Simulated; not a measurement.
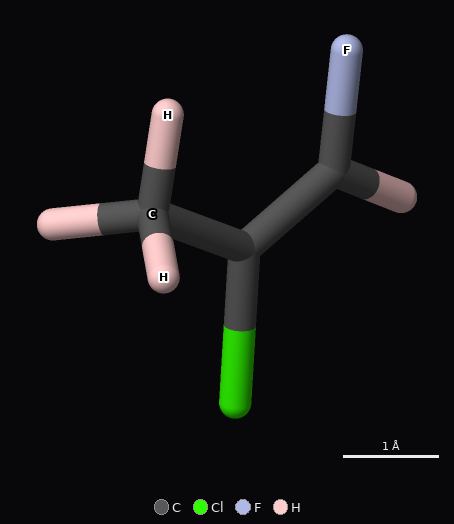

**Figure 1.** The input geometry (stick view, seen at a tilt).

**C3H4ClF: geometry relaxation**

System: C3H4ClF, SMILES CC(Cl)=CF.
Method: RKS PBE0-D4/def2-SVP.

**The program's output**
```
The last accepted step is kept in [file] (removed where the run ends without a failure and the disk answers)
Engine: dft, aarch64-unknown-linux-gnu
Functional definition: PBE0
  parameter a = 0.25
  parameter kappa = 0.804
  parameter beta = 0.06672455060314922
  exchange = (1 - a)*pbe_x(kappa = kappa, mu = beta*pi^2/3) + a*exact_x
  correlation = pbe_c(beta = beta)
1033 factors; integrals over basis functions are off by at most 3.6e-4 eV
mean field evaluation 1: about -18392.5294 eV, gradient 3.8e1 eV
mean field evaluation 2: about -18391.8553 eV, gradient 4.1e1 eV
mean field evaluation 4: about -18396.0822 eV, gradient 3.1e0 eV
mean field evaluation 8: about -18396.1418 eV, gradient 2.0e-1 eV
mean field evaluation 16: about -18396.1420 eV, gradient 8.5e-5 eV
mean field -18396.14195102 eV, -676.0457473471 hartree, gradient 8.5e-5 eV, S^2 0.000000; 0 other end points of the search recorded, 0 dependent functions left out
the calculation of the forces begins
reference -18396.14197238 eV, -676.0457481322 hartree; 24, 24 occupied and 70, 70 virtual orbitals, 1033 factors
relax step   1: F+E_penalty+E_count = -18396.28980855 eV  Δ(F+E_penalty+E_count) = +0.000e0 eV  max|allowed force component| = 5.261e-1 eV/Å  Δτ_max = 0.0000 Å  (26 SCF iters, accepted)
these checks for a lower state are left out or cut short: starts, cluster_reference, orbital_swaps, neighbouring_geometries, increment
1033 factors; integrals over basis functions are off by at most 3.5e-4 eV
mean field -18396.15932004 eV, -676.0463856468 hartree, gradient 2.3e-5 eV, S^2 0.000000; 0 other end points of the search recorded, 0 dependent functions left out
the calculation of the forces begins
reference -18396.15934132 eV, -676.0463864287 hartree; 24, 24 occupied and 70, 70 virtual orbitals, 1033 factors
relax step   2: F+E_penalty+E_count = -18396.30772858 eV  Δ(F+E_penalty+E_count) = -1.792e-2 eV  max|allowed force component| = 1.876e-1 eV/Å  Δτ_max = 0.0140 Å  (31 SCF iters, accepted)
these checks for a lower state are left out or cut short: starts, cluster_reference, orbital_swaps, neighbouring_geometries, increment
1033 factors; integrals over basis functions are off by at most 3.5e-4 eV
mean field -18396.16093502 eV, -676.0464449961 hartree, gradient 2.5e-5 eV, S^2 0.000000; 0 other end points of the search recorded, 0 dependent functions left out
the calculation of the forces begins
reference -18396.16095625 eV, -676.0464457763 hartree; 24, 24 occupied and 70, 70 virtual orbitals, 1033 factors
relax step   3: F+E_penalty+E_count = -18396.30955219 eV  Δ(F+E_penalty+E_count) = -1.824e-3 eV  max|allowed force component| = 6.026e-2 eV/Å  Δτ_max = 0.0074 Å  (24 SCF iters, accepted)
these checks for a lower state are left out or cut short: starts, cluster_reference, orbital_swaps, neighbouring_geometries, increment
1033 factors; integrals over basis functions are off by at most 3.5e-4 eV
mean field evaluation 32: about -18396.1610 eV, gradient 3.2e-5 eV
mean field -18396.16099624 eV, -676.0464472461 hartree, gradient 1.0e-5 eV, S^2 0.000000; 0 other end points of the search recorded, 0 dependent functions left out
the calculation of the forces begins
reference -18396.16101746 eV, -676.0464480260 hartree; 24, 24 occupied and 70, 70 virtual orbitals, 1033 factors
relax step   4: F+E_penalty+E_count = -18396.30962598 eV  Δ(F+E_penalty+E_count) = -7.378e-5 eV  max|allowed force component| = 2.757e-2 eV/Å  Δτ_max = 0.0009 Å  (24 SCF iters, accepted)
these checks for a lower state are left out or cut short: starts, cluster_reference, orbital_swaps, neighbouring_geometries, increment
1033 factors; integrals over basis functions are off by at most 3.5e-4 eV
mean field -18396.16100434 eV, -676.0464475436 hartree, gradient 8.2e-6 eV, S^2 0.000000; 0 other end points of the search recorded, 0 dependent functions left out
the calculation of the forces begins
reference -18396.16102556 eV, -676.0464483234 hartree; 24, 24 occupied and 70, 70 virtual orbitals, 1033 factors
relax step   5: F+E_penalty+E_count = -18396.30963672 eV  Δ(F+E_penalty+E_count) = -1.075e-5 eV  max|allowed force component| = 1.110e-2 eV/Å  Δτ_max = 0.0014 Å  (24 SCF iters, accepted)
these checks for a lower state are left out or cut short: starts, cluster_reference, orbital_swaps, neighbouring_geometries, increment
1033 factors; integrals over basis functions are off by at most 3.5e-4 eV
mean field -18396.16101497 eV, -676.0464479344 hartree, gradient 6.9e-5 eV, S^2 0.000000; 0 other end points of the search recorded, 0 dependent functions left out
the calculation of the forces begins
reference -18396.16103619 eV, -676.0464487142 hartree; 24, 24 occupied and 70, 70 virtual orbitals, 1033 factors
relax step   6: F+E_penalty+E_count = -18396.30964492 eV  Δ(F+E_penalty+E_count) = -8.199e-6 eV  max|allowed force component| = 3.420e-3 eV/Å  Δτ_max = 0.0011 Å  (20 SCF iters, accepted)
these checks for a lower state are left out or cut short: starts, cluster_reference, orbital_swaps, neighbouring_geometries, increment
1033 factors; integrals over basis functions are off by at most 3.5e-4 eV
mean field -18396.16101585 eV, -676.0464479666 hartree, gradient 2.5e-5 eV, S^2 0.000000; 0 other end points of the search recorded, 0 dependent functions left out
the calculation of the forces begins
reference -18396.16103707 eV, -676.0464487465 hartree; 24, 24 occupied and 70, 70 virtual orbitals, 1033 factors
relax step   7: F+E_penalty+E_count = -18396.30964566 eV  Δ(F+E_penalty+E_count) = -7.399e-7 eV  max|allowed force component| = 5.753e-4 eV/Å  Δτ_max = 0.0002 Å  (19 SCF iters, accepted)
1033 factors; integrals over basis functions are off by at most 3.5e-4 eV
mean field evaluation 64: about -18396.1610 eV, gradient 6.0e-4 eV
```

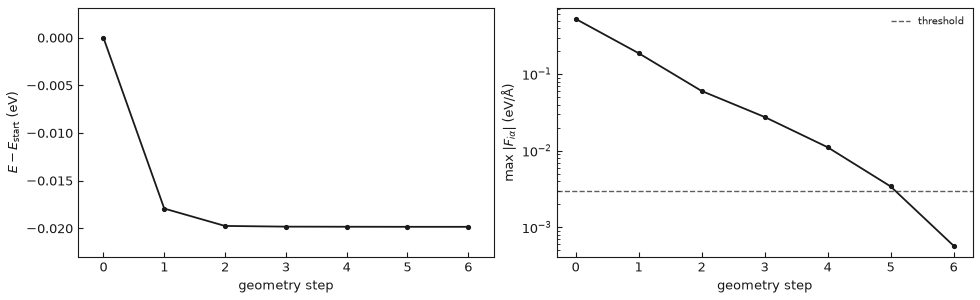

**Figure 2.** Progress of the relaxation, step by step (the first geometry is step 0 here and step 1 in the log).

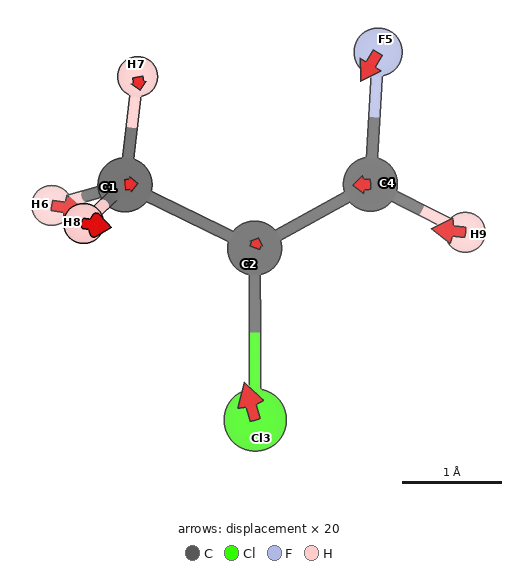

**Figure 3.** The starting structure with the displacements as red arrows, magnified 20 times (ball-and-stick view, seen at a tilt). The two geometries are laid on each other by the best rigid fit. The energy falls by 0.020 eV in 6 geometry steps. The largest force component goes from 0.53 to 0.00057 eV/Å. The largest move after the best rigid fit is that of Cl3, 0.021 Å. Largest moves by element: Cl 0.021 Å, H 0.018 Å, F 0.018 Å, C 0.010 Å. Distances before and after: C4–F5 1.346 → 1.331 Å, C2–Cl3 1.750 → 1.736 Å, C2–C4 1.348 → 1.334 Å, C4–H9 1.101 → 1.092 Å. (Atoms are counted from 1 in the order of the input.)

```
mean field -18396.16101585 eV, -676.0464479666 hartree, gradient 2.5e-5 eV, S^2 0.000000; 1 other end points of the search recorded, 0 dependent functions left out
the calculation of the forces begins
reference -18396.16103707 eV, -676.0464487465 hartree; 24, 24 occupied and 70, 70 virtual orbitals, 1033 factors
Total energy: -18396.30966688 eV, -676.0519107914 hartree
Atom 0 at    -0.900537    -0.395005     0.586608 Å, force    -0.000150    -0.000104     0.000152 eV/Å
Atom 1 at     0.461394     0.057258     0.198083 Å, force     0.000079     0.000117     0.000092 eV/Å
Atom 2 at     1.670232     0.035282     1.443695 Å, force     0.000158     0.000041     0.000054 eV/Å
Atom 3 at     0.825640     0.473861    -1.016239 Å, force    -0.000293    -0.000047    -0.000575 eV/Å
Atom 4 at    -0.046814     0.517789    -2.020645 Å, force     0.000067     0.000001     0.000144 eV/Å
Atom 5 at    -0.874913    -1.432840     0.954084 Å, force    -0.000018     0.000016    -0.000078 eV/Å
Atom 6 at    -1.576933    -0.338707    -0.276468 Å, force    -0.000001     0.000024    -0.000031 eV/Å
Atom 7 at    -1.301758     0.233215     1.397265 Å, force     0.000062    -0.000014    -0.000061 eV/Å
Atom 8 at     1.832189     0.802846    -1.283584 Å, force     0.000096    -0.000034     0.000303 eV/Å
Dipole moment:    -0.086950    -0.027819     0.020864 e Å
```

**Trajectory as extended XYZ (Å, eV, eV/Å), 7 frames, from step=1 to step=7**
```
9
Properties=species:S:1:pos:R:3:forces:R:3 step=1 energy=-18396.28981
C    -0.9048   -0.3975    0.5916   -0.0735  -0.0289   0.0385
C     0.4638    0.0563    0.2034    0.1915   0.1752  -0.4735
Cl    1.6881    0.0367    1.4539   -0.2784   0.0007  -0.2701
C     0.8318    0.4772   -1.0227   -0.3000  -0.1323   0.2092
F    -0.0512    0.5215   -2.0375    0.4233  -0.0320   0.5261
H    -0.8863   -1.4436    0.9618    0.0265   0.2648  -0.1022
H    -1.5827   -0.3395   -0.2810    0.1853  -0.0094   0.2150
H    -1.3160    0.2334    1.4069    0.1306  -0.1419  -0.2101
H     1.8459    0.8092   -1.2937   -0.3054  -0.0963   0.0671
9
Properties=species:S:1:pos:R:3:forces:R:3 step=2 energy=-18396.30773
C    -0.9021   -0.3958    0.5879   -0.0205  -0.0069   0.0070
C     0.4608    0.0568    0.1989    0.1165   0.0296   0.0018
Cl    1.6778    0.0362    1.4466   -0.1295  -0.0025  -0.1148
C     0.8276    0.4745   -1.0163   -0.1447  -0.0174  -0.0775
F    -0.0495    0.5183   -2.0244    0.1668  -0.0070   0.1876
H    -0.8782   -1.4359    0.9558    0.0048   0.0724  -0.0271
H    -1.5770   -0.3384   -0.2791    0.0411  -0.0059   0.0621
H    -1.3061    0.2337    1.3993    0.0337  -0.0404  -0.0569
H     1.8353    0.8043   -1.2858   -0.0682  -0.0219   0.0177
9
Properties=species:S:1:pos:R:3:forces:R:3 step=3 energy=-18396.30955
C    -0.9010   -0.3952    0.5869   -0.0031   0.0020  -0.0110
C     0.4602    0.0570    0.1974    0.0603   0.0012   0.0527
Cl    1.6710    0.0353    1.4437   -0.0276  -0.0016  -0.0211
C     0.8265    0.4738   -1.0158   -0.0414   0.0018  -0.0380
F    -0.0466    0.5180   -2.0203    0.0110   0.0009   0.0037
H    -0.8751   -1.4328    0.9544   -0.0002  -0.0051   0.0020
H    -1.5768   -0.3389   -0.2765   -0.0067  -0.0015  -0.0007
H    -1.3020    0.2333    1.3971   -0.0020   0.0028   0.0042
H     1.8323    0.8032   -1.2842    0.0097  -0.0006   0.0082
9
Properties=species:S:1:pos:R:3:forces:R:3 step=4 energy=-18396.30963
C    -0.9007   -0.3951    0.5867   -0.0045   0.0007  -0.0051
C     0.4607    0.0573    0.1978    0.0276   0.0031   0.0173
Cl    1.6702    0.0352    1.4435   -0.0067  -0.0005  -0.0032
C     0.8261    0.4743   -1.0159   -0.0184  -0.0052  -0.0158
F    -0.0464    0.5178   -2.0206    0.0009   0.0023  -0.0019
H    -0.8748   -1.4328    0.9542   -0.0003  -0.0023   0.0010
H    -1.5772   -0.3389   -0.2762   -0.0018  -0.0003  -0.0005
H    -1.3017    0.2332    1.3973   -0.0013   0.0009   0.0021
H     1.8324    0.8028   -1.2840    0.0045   0.0012   0.0061
9
Properties=species:S:1:pos:R:3:forces:R:3 step=5 energy=-18396.30964
C    -0.9005   -0.3950    0.5866   -0.0013  -0.0020   0.0012
C     0.4615    0.0568    0.1980   -0.0020  -0.0001  -0.0062
Cl    1.6700    0.0352    1.4437    0.0040  -0.0008   0.0031
C     0.8259    0.4730   -1.0165   -0.0024   0.0111   0.0046
F    -0.0468    0.5183   -2.0206   -0.0005  -0.0042  -0.0019
H    -0.8750   -1.4327    0.9544   -0.0007   0.0002   0.0000
H    -1.5771   -0.3390   -0.2764    0.0013   0.0005  -0.0004
H    -1.3016    0.2335    1.3971    0.0004  -0.0002  -0.0003
H     1.8321    0.8035   -1.2835    0.0013  -0.0045  -0.0001
9
Properties=species:S:1:pos:R:3:forces:R:3 step=6 energy=-18396.30965
C    -0.9005   -0.3950    0.5866   -0.0002   0.0000   0.0017
C     0.4615    0.0574    0.1982   -0.0034   0.0000  -0.0028
Cl    1.6702    0.0352    1.4438    0.0012   0.0004   0.0006
C     0.8255    0.4741   -1.0162    0.0027  -0.0023   0.0003
F    -0.0468    0.5177   -2.0207   -0.0004   0.0007   0.0009
H    -0.8749   -1.4328    0.9540    0.0001   0.0004  -0.0003
H    -1.5770   -0.3387   -0.2765    0.0006   0.0002  -0.0002
H    -1.3017    0.2332    1.3973    0.0000  -0.0002  -0.0003
H     1.8322    0.8027   -1.2836   -0.0005   0.0009   0.0002
9
Properties=species:S:1:pos:R:3:forces:R:3 step=7 energy=-18396.30965
C    -0.9005   -0.3950    0.5866   -0.0001  -0.0001   0.0002
C     0.4614    0.0573    0.1981    0.0001   0.0001   0.0001
Cl    1.6702    0.0353    1.4437    0.0002   0.0000   0.0001
C     0.8256    0.4739   -1.0162   -0.0003   0.0000  -0.0006
F    -0.0468    0.5178   -2.0206    0.0001   0.0000   0.0001
H    -0.8749   -1.4328    0.9541    0.0000   0.0000  -0.0001
H    -1.5769   -0.3387   -0.2765    0.0000   0.0000   0.0000
H    -1.3018    0.2332    1.3973    0.0001   0.0000  -0.0001
H     1.8322    0.8028   -1.2836    0.0001   0.0000   0.0003
```

The run was set up as follows.

**The input**
```yaml
crystal:
  periodic: [false, false, false]
  atoms:
    - { symbol: C, position_ang: [-0.904827, -0.397477, 0.591596] }
    - { symbol: C, position_ang: [0.463842, 0.056317, 0.203449] }
    - { symbol: Cl, position_ang: [1.688135, 0.036749, 1.453933] }
    - { symbol: C, position_ang: [0.831756, 0.477218, -1.022688] }
    - { symbol: F, position_ang: [-0.051241, 0.521498, -2.03746] }
    - { symbol: H, position_ang: [-0.886282, -1.443628, 0.961753] }
    - { symbol: H, position_ang: [-1.582734, -0.339535, -0.281015] }
    - { symbol: H, position_ang: [-1.316004, 0.233381, 1.406934] }
    - { symbol: H, position_ang: [1.845855, 0.809177, -1.293702] }
basis:
  gaussian: { orbitals: def2-SVP }
hamiltonian:
  xc: pbe0
  dispersion: d4
output:
  forces: true
relax:
  f_tol: 0.003
  max_steps: 120
```

Command:
```bash
dft run input.yaml --threads 1 --pin off --max-ram 2560MiB --backend cpu --events-out ev --progress --plain --runs-dir out
```

**Key numbers**

- outcome: converged
- total energy: −18396.3097 eV
- mean-field energy: −18396.1610 eV
- largest force (length of the vector) at the end: 0.001 eV/Å
- hardware: 1 thread of Arm Neoverse N1, 98 GiB of memory available, shared host
- wall time: 52 s
- peak memory: 0.19 GiB
